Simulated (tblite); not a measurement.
**Geometry relaxation, with input and output: C$_{2}$H$_{6}$BClSi (part 1 of 3)**

- system: C$_{2}$H$_{6}$BClSi
- method: GFN1-xTB, R-SCC (tblite 0.8.0)

The geometry comes from this level: GFN2-xTB.

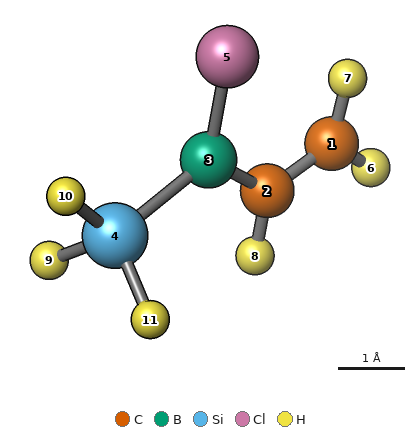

*The input geometry (ball-and-stick view, seen at a tilt; atoms are numbered from 1 in the order of the input).*

Bond lengths as drawn: B–C 1.56 Å, B–Cl 1.72 Å, B–Si 1.98 Å, C–C 1.33 Å, C–H 1.08 to 1.09 Å and H–Si 1.47 Å.

## Results in brief

| quantity | value |
| --- | --- |
| outcome | converged |
| total energy | −14.978056 hartree |
| basis functions | 42 |
| largest force | 0.002 eV/Å |
| HOMO | −11.53 eV |
| LUMO | −9.05 eV |
| dipole moment | 2.20 D |
| hardware | 1 thread of Intel Xeon (Granite Rapids), 64 GiB of memory available, shared host |
| wall time | 0.64 s |
| peak memory | 0.086 GiB |

## The input (job.py)
```python
import json
import numpy as np
from tblite.interface import Calculator
from tblite.interface import symbols_to_numbers
from scipy.optimize import minimize

symbols = list(map(str, np.loadtxt("molecule.xyz", skiprows=2, usecols=0, dtype=str, ndmin=1)))
numbers = np.array(symbols_to_numbers(symbols))
positions = np.loadtxt("molecule.xyz", skiprows=2, usecols=(1, 2, 3), ndmin=2) / 0.529177210903

tb = Calculator("GFN1-xTB", numbers, positions, charge=0, uhf=0)
tb.set("verbosity", 0)
tb.set("accuracy", 0.01)
last, frames, energies, grads = [None], [], [], []

def fun(x):
    tb.update(x.reshape(-1, 3))
    last[0] = tb.singlepoint(last[0])
    return float(last[0].get('energy')), last[0].get('gradient').ravel()

def show(x):
    e, g = fun(x)
    frames.append(x.reshape(-1, 3).tolist())
    energies.append(e)
    grads.append(g.reshape(-1, 3).tolist())
    print(f"{len(energies) - 1:4d} {e:16.9f} {np.abs(g).max():12.3e} {np.linalg.norm(g):12.3e}")

print("step      energy/Eh       max grad     grad norm")
show(positions.ravel())
opt = minimize(fun, positions.ravel(), jac=True, method="BFGS", callback=show, options={"gtol": 3e-05, "maxiter": 500})
print("converged:", opt.success, "-", opt.message)
fun(opt.x)
res = last[0]
final = opt.x.reshape(-1, 3)
print("final geometry (angstrom)")
for s, p in zip(symbols, final * 0.529177210903):
    print(f"{s:<2} {p[0]:12.6f} {p[1]:12.6f} {p[2]:12.6f}")
print(f"Total energy: {res.get('energy') * 27.211386:.8f} eV")
eps = np.atleast_2d(res.get("orbital-energies")) * 27.211386
occ = np.atleast_2d(res.get("orbital-occupations"))
filled = occ.sum(axis=0) if eps.shape[0] == 1 else occ[0]
homo = np.nonzero(filled > 0.5)[0].max()
print(f"HOMO {eps[0, homo]:.4f} eV")
if homo + 1 < eps.shape[1]:
    print(f"LUMO {eps[0, homo + 1]:.4f} eV, gap {eps[0, homo + 1] - eps[0, homo]:.4f} eV")
mu = res.get("dipole") * 2.541746
print(f"dipole: {np.linalg.norm(mu):.4f} D, components " + " ".join(f"{c:.4f}" for c in mu))
q = res.get("charges")
print("Charges:", " ".join(f"{s}{i + 1}={c:+.4f}" for i, (s, c) in enumerate(zip(symbols, q))))
out = {k: np.asarray(res.get(k)).tolist() for k in ("energy", "gradient", "charges", "dipole", "orbital-energies", "orbital-occupations")}
out.update(symbols=symbols, positions=(positions * 0.529177210903).tolist(), final=final.tolist(), frames=frames, step_energies=energies, grads=grads, success=bool(opt.success))
json.dump(out, open("results.json", "w"))
```

## File molecule.xyz
```
11

C     -1.550200     1.469960    -0.872750
C     -0.899140     0.353980    -0.541100
B      0.414890     0.293910     0.289530
Si     1.302740    -1.422410     0.715030
Cl     1.083890     1.777910     0.836710
H     -2.461240     1.466270    -1.451140
H     -1.188770     2.440340    -0.569340
H     -1.324340    -0.585470    -0.881200
H      0.418920    -2.328800     1.464050
H      2.530090    -1.299950     1.509220
H      1.673150    -2.165750    -0.499030
```

Launched with:
```bash
python job.py
```

## What the program printed
```
step      energy/Eh       max grad     grad norm
   0    -14.975615809    2.340e-02    3.980e-02
   1    -14.976798796    1.171e-02    2.105e-02
   2    -14.977353646    3.102e-03    6.690e-03
   3    -14.977402745    1.582e-03    4.458e-03
   4    -14.977428084    1.292e-03    3.274e-03
   5    -14.977446156    1.096e-03    2.541e-03
   6    -14.977456752    1.019e-03    2.452e-03
   7    -14.977468281    1.190e-03    2.620e-03
   8    -14.977482041    1.328e-03    2.703e-03
   9    -14.977495173    9.315e-04    2.513e-03
  10    -14.977505697    9.804e-04    2.321e-03
  11    -14.977515313    1.012e-03    2.347e-03
  12    -14.977526225    1.110e-03    2.565e-03
  13    -14.977539720    1.132e-03    2.880e-03
  14    -14.977556440    1.289e-03    3.226e-03
  15    -14.977577040    1.344e-03    3.601e-03
  16    -14.977603034    1.555e-03    4.038e-03
  17    -14.977636221    1.589e-03    4.538e-03
  18    -14.977676381    1.758e-03    4.993e-03
  19    -14.977720458    2.570e-03    5.140e-03
  20    -14.977763613    2.685e-03    4.796e-03
  21    -14.977800726    1.939e-03    4.314e-03
  22    -14.977832633    1.846e-03    4.161e-03
  23    -14.977865727    1.754e-03    4.192e-03
  24    -14.977896952    2.176e-03    3.847e-03
  25    -14.977918684    1.665e-03    2.994e-03
  26    -14.977931635    9.375e-04    2.371e-03
  27    -14.977941376    9.379e-04    2.414e-03
  28    -14.977953847    1.346e-03    2.913e-03
  29    -14.977972440    2.128e-03    3.411e-03
  30    -14.977992982    2.105e-03    3.107e-03
  31    -14.978006783    1.200e-03    2.125e-03
  32    -14.978013491    7.351e-04    1.724e-03
  33    -14.978018880    8.428e-04    1.884e-03
  34    -14.978027162    1.180e-03    2.217e-03
  35    -14.978037595    1.283e-03    2.149e-03
  36    -14.978044613    8.277e-04    1.343e-03
  37    -14.978046985    3.098e-04    6.871e-04
  38    -14.978047676    3.717e-04    6.030e-04
  39    -14.978048408    3.889e-04    6.793e-04
  40    -14.978049617    3.677e-04    8.210e-04
  41    -14.978051532    4.112e-04    9.476e-04
  42    -14.978053802    3.112e-04    8.949e-04
  43    -14.978054866    2.195e-04    6.092e-04
  44    -14.978055398    1.492e-04    3.523e-04
  45    -14.978055574    1.153e-04    2.817e-04
  46    -14.978055720    7.074e-05    2.357e-04
  47    -14.978055822    7.479e-05    1.901e-04
  48    -14.978055877    4.521e-05    1.327e-04
  49    -14.978055903    4.288e-05    1.086e-04
  50    -14.978055925    3.818e-05    1.052e-04
  51    -14.978055948    5.782e-05    1.081e-04
  52    -14.978055970    5.327e-05    9.489e-05
  53    -14.978055984    2.561e-05    5.560e-05
converged: True - Optimization terminated successfully.
final geometry (angstrom)
C     -1.560056     1.528158    -0.873049
C     -0.993596     0.350458    -0.600861
B      0.312639     0.158355     0.214505
Si     1.342103    -1.462805     0.737230
Cl     1.097991     1.640699     0.831862
H     -2.473405     1.623386    -1.447137
H     -1.126013     2.458761    -0.527252
H     -1.475350    -0.550489    -0.975127
H      0.559513    -2.401219     1.532924
H      2.516880    -1.106939     1.516680
H      1.799285    -2.238376    -0.409794
Total energy: -407.57366291 eV
HOMO -11.5254 eV
LUMO -9.0494 eV, gap 2.4760 eV
dipole: 2.1991 D, components -1.8362 0.4204 -1.1346
Charges: C1=-0.0066 C2=-0.1115 B3=+0.1981 Si4=+0.1739 Cl5=-0.1531 H6=+0.0371 H7=+0.0365 H8=+0.0350 H9=-0.0710 H10=-0.0674 H11=-0.0710
```

## Trajectory as extended XYZ (Å, eV, eV/Å), 43 of the 54 frames kept, from step=0 to step=53
```
11
Properties=species:S:1:pos:R:3:forces:R:3 step=0 energy=-407.50727
C    -1.5502    1.4700   -0.8728    0.0532  -0.0570   0.0404
C    -0.8991    0.3540   -0.5411   -0.1729   0.1172  -0.1013
B     0.4149    0.2939    0.2895   -0.5686  -1.0666  -0.4460
Si    1.3027   -1.4224    0.7150    0.2832  -0.4583   0.1411
Cl    1.0839    1.7779    0.8367    0.5614   1.2033   0.4544
H    -2.4612    1.4663   -1.4511   -0.1086   0.0195  -0.0714
H    -1.1888    2.4403   -0.5693    0.0352   0.1615   0.0300
H    -1.3243   -0.5855   -0.8812    0.0234  -0.1448   0.0017
H     0.4189   -2.3288    1.4641    0.1186   0.1186  -0.1298
H     2.5301   -1.2999    1.5092   -0.1494   0.0144  -0.0941
H     1.6731   -2.1658   -0.4990   -0.0756   0.0923   0.1749
11
Properties=species:S:1:pos:R:3:forces:R:3 step=1 energy=-407.53946
C    -1.5496    1.4694   -0.8723   -0.0713   0.1490  -0.0246
C    -0.9009    0.3552   -0.5421   -0.1156  -0.0900  -0.0799
B     0.4090    0.2829    0.2849   -0.2566  -0.4737  -0.1993
Si    1.3056   -1.4271    0.7165    0.2291  -0.3589   0.1153
Cl    1.0897    1.7903    0.8414    0.3001   0.6024   0.2391
H    -2.4624    1.4665   -1.4519   -0.0543   0.0215  -0.0364
H    -1.1884    2.4420   -0.5690    0.0182   0.0993   0.0150
H    -1.3241   -0.5870   -0.8812    0.0133  -0.1033  -0.0016
H     0.4201   -2.3276    1.4627    0.0843   0.0757  -0.0934
H     2.5286   -1.2998    1.5083   -0.0933   0.0213  -0.0578
H     1.6724   -2.1648   -0.4972   -0.0539   0.0567   0.1236
11
Properties=species:S:1:pos:R:3:forces:R:3 step=3 energy=-407.55589
C    -1.5513    1.4726   -0.8728   -0.0609   0.0813  -0.0268
C    -0.9057    0.3542   -0.5452   -0.0490  -0.0347  -0.0324
B     0.4026    0.2703    0.2799    0.0505   0.0627   0.0392
Si    1.3128   -1.4382    0.7201    0.0660  -0.0769   0.0352
Cl    1.0982    1.8068    0.8481    0.0109  -0.0388   0.0027
H    -2.4644    1.4675   -1.4532   -0.0318   0.0457  -0.0190
H    -1.1878    2.4456   -0.5685    0.0017   0.0426   0.0017
H    -1.3241   -0.5909   -0.8816   -0.0281  -0.0715  -0.0252
H     0.4227   -2.3255    1.4599    0.0136  -0.0167  -0.0157
H     2.5262   -1.2990    1.5068    0.0339   0.0266   0.0239
H     1.6708   -2.1633   -0.4935   -0.0067  -0.0204   0.0163
11
Properties=species:S:1:pos:R:3:forces:R:3 step=4 energy=-407.55658
C    -1.5522    1.4739   -0.8732   -0.0345   0.0353  -0.0149
C    -0.9073    0.3540   -0.5462   -0.0192  -0.0110  -0.0115
B     0.4029    0.2702    0.2802    0.0355   0.0544   0.0288
Si    1.3147   -1.4406    0.7211    0.0276  -0.0101   0.0163
Cl    1.0992    1.8077    0.8488   -0.0049  -0.0664  -0.0095
H    -2.4652    1.4684   -1.4537   -0.0333   0.0523  -0.0190
H    -1.1876    2.4467   -0.5684   -0.0049   0.0263  -0.0030
H    -1.3246   -0.5927   -0.8821   -0.0248  -0.0400  -0.0206
H     0.4232   -2.3256    1.4593    0.0031  -0.0320  -0.0018
H     2.5265   -1.2984    1.5071    0.0528   0.0242   0.0357
H     1.6705   -2.1635   -0.4929    0.0025  -0.0330  -0.0006
11
Properties=species:S:1:pos:R:3:forces:R:3 step=5 energy=-407.55707
C    -1.5532    1.4749   -0.8736   -0.0177   0.0084  -0.0081
C    -0.9087    0.3539   -0.5471    0.0087  -0.0089   0.0067
B     0.4038    0.2710    0.2808   -0.0044   0.0072  -0.0008
Si    1.3164   -1.4424    0.7220    0.0018   0.0360   0.0038
Cl    1.0997    1.8072    0.8491   -0.0012  -0.0500  -0.0057
H    -2.4663    1.4698   -1.4544   -0.0265   0.0550  -0.0139
H    -1.1876    2.4480   -0.5684   -0.0126   0.0055  -0.0087
H    -1.3254   -0.5945   -0.8828   -0.0136   0.0026  -0.0099
H     0.4235   -2.3262    1.4590    0.0005  -0.0381   0.0057
H     2.5276   -1.2977    1.5078    0.0564   0.0202   0.0376
H     1.6704   -2.1642   -0.4925    0.0085  -0.0378  -0.0067
11
Properties=species:S:1:pos:R:3:forces:R:3 step=6 energy=-407.55736
C    -1.5540    1.4756   -0.8739   -0.0034  -0.0142  -0.0020
C    -0.9095    0.3539   -0.5476    0.0097   0.0033   0.0083
B     0.4042    0.2717    0.2812   -0.0330  -0.0325  -0.0225
Si    1.3174   -1.4428    0.7226   -0.0034   0.0457   0.0013
Cl    1.1000    1.8062    0.8491    0.0075  -0.0242   0.0020
H    -2.4673    1.4714   -1.4550   -0.0171   0.0524  -0.0078
H    -1.1878    2.4488   -0.5685   -0.0165  -0.0072  -0.0114
H    -1.3260   -0.5955   -0.8833   -0.0049   0.0283  -0.0022
H     0.4238   -2.3271    1.4588    0.0057  -0.0341   0.0053
H     2.5290   -1.2970    1.5088    0.0453   0.0167   0.0302
H     1.6704   -2.1652   -0.4923    0.0100  -0.0341  -0.0013
11
Properties=species:S:1:pos:R:3:forces:R:3 step=8 energy=-407.55805
C    -1.5561    1.4766   -0.8748    0.0088  -0.0227   0.0016
C    -0.9113    0.3540   -0.5485   -0.0116   0.0234  -0.0041
B     0.4035    0.2713    0.2809   -0.0563  -0.0683  -0.0409
Si    1.3199   -1.4424    0.7242    0.0080   0.0136   0.0060
Cl    1.1012    1.8028    0.8495    0.0143   0.0047   0.0090
H    -2.4703    1.4776   -1.4565    0.0152   0.0287   0.0120
H    -1.1890    2.4502   -0.5693   -0.0162  -0.0280  -0.0110
H    -1.3277   -0.5963   -0.8846    0.0037   0.0560   0.0065
H     0.4249   -2.3305    1.4586    0.0321  -0.0070  -0.0047
H     2.5341   -1.2945    1.5122   -0.0079   0.0095  -0.0045
H     1.6709   -2.1688   -0.4917    0.0099  -0.0099   0.0302
11
Properties=species:S:1:pos:R:3:forces:R:3 step=9 energy=-407.55841
C    -1.5572    1.4769   -0.8753    0.0056  -0.0059  -0.0006
C    -0.9125    0.3543   -0.5491   -0.0205   0.0244  -0.0103
B     0.4020    0.2697    0.2799   -0.0390  -0.0479  -0.0287
Si    1.3215   -1.4418    0.7252    0.0134  -0.0120   0.0076
Cl    1.1022    1.8010    0.8499    0.0051  -0.0102   0.0021
H    -2.4717    1.4818   -1.4572    0.0254   0.0100   0.0175
H    -1.1901    2.4504   -0.5700   -0.0087  -0.0259  -0.0052
H    -1.3286   -0.5958   -0.8852   -0.0026   0.0477   0.0026
H     0.4261   -2.3327    1.4583    0.0456   0.0080  -0.0084
H     2.5369   -1.2928    1.5142   -0.0353   0.0079  -0.0221
H     1.6714   -2.1711   -0.4908    0.0111   0.0038   0.0457
11
Properties=species:S:1:pos:R:3:forces:R:3 step=10 energy=-407.55869
C    -1.5581    1.4772   -0.8758    0.0004   0.0145  -0.0029
C    -0.9136    0.3548   -0.5496   -0.0199   0.0169  -0.0112
B     0.4002    0.2678    0.2787   -0.0122  -0.0168  -0.0095
Si    1.3229   -1.4415    0.7261    0.0110  -0.0250   0.0052
Cl    1.1030    1.7993    0.8502   -0.0067  -0.0339  -0.0073
H    -2.4725    1.4853   -1.4575    0.0222  -0.0054   0.0144
H    -1.1910    2.4503   -0.5706    0.0022  -0.0115   0.0032
H    -1.3294   -0.5946   -0.8857   -0.0143   0.0273  -0.0058
H     0.4277   -2.3344    1.4581    0.0504   0.0146  -0.0066
H     2.5387   -1.2914    1.5154   -0.0473   0.0089  -0.0298
H     1.6720   -2.1729   -0.4894    0.0142   0.0104   0.0502
11
Properties=species:S:1:pos:R:3:forces:R:3 step=11 energy=-407.55895
C    -1.5588    1.4776   -0.8762   -0.0023   0.0300  -0.0030
C    -0.9147    0.3554   -0.5502   -0.0121   0.0046  -0.0079
B     0.3985    0.2659    0.2775    0.0117   0.0083   0.0076
Si    1.3242   -1.4415    0.7269    0.0009  -0.0229  -0.0010
Cl    1.1036    1.7974    0.8504   -0.0151  -0.0521  -0.0140
H    -2.4729    1.4882   -1.4576    0.0091  -0.0164   0.0051
H    -1.1918    2.4500   -0.5710    0.0144   0.0106   0.0126
H    -1.3302   -0.5932   -0.8862   -0.0275   0.0038  -0.0155
H     0.4298   -2.3355    1.4578    0.0466   0.0126   0.0008
H     2.5396   -1.2901    1.5160   -0.0450   0.0119  -0.0281
H     1.6727   -2.1743   -0.4875    0.0193   0.0097   0.0434
11
Properties=species:S:1:pos:R:3:forces:R:3 step=13 energy=-407.55962
C    -1.5604    1.4799   -0.8772    0.0055   0.0343   0.0054
C    -0.9179    0.3573   -0.5518    0.0077  -0.0223   0.0006
B     0.3948    0.2614    0.2750    0.0261   0.0169   0.0172
Si    1.3269   -1.4420    0.7286   -0.0337   0.0131  -0.0198
Cl    1.1043    1.7902    0.8502   -0.0102  -0.0434  -0.0100
H    -2.4736    1.4943   -1.4577   -0.0236  -0.0293  -0.0176
H    -1.1927    2.4501   -0.5714    0.0363   0.0582   0.0292
H    -1.3339   -0.5896   -0.8882   -0.0485  -0.0314  -0.0309
H     0.4371   -2.3381    1.4573    0.0167  -0.0112   0.0317
H     2.5396   -1.2861    1.5164   -0.0127   0.0229  -0.0065
H     1.6757   -2.1774   -0.4810    0.0362  -0.0077   0.0008
```
